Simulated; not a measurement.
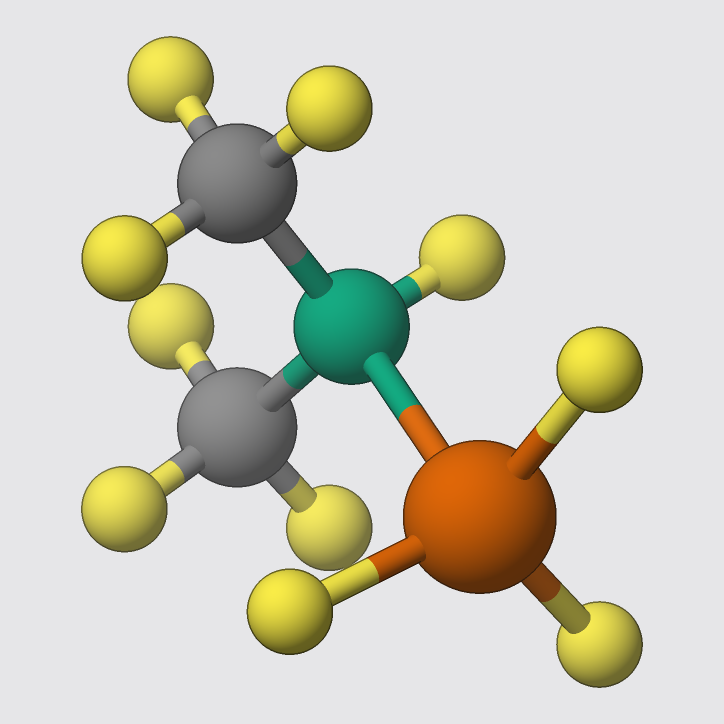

Ball-and-stick drawing of a structure. Every bond is drawn as one stick, whatever its order. Colours: aluminium orange, nitrogen teal, carbon grey, hydrogen yellow.

Computed geometry: PBE0-D4/def2-TZVP optimisation.

What does the picture show?

The molecule is C₂H₁₀AlN. This geometry has Cs symmetry. Coordination: 1 Al tetrahedral; 1 N tetrahedral; 2 C tetrahedral.

Time and hardware: the PBE0-D4/def2-TZVP run behind this (14 atoms in its input) needed 97 s of wall time on 4 threads of Arm Neoverse V1. The host was shared, so the time is rough. The program was a development build.
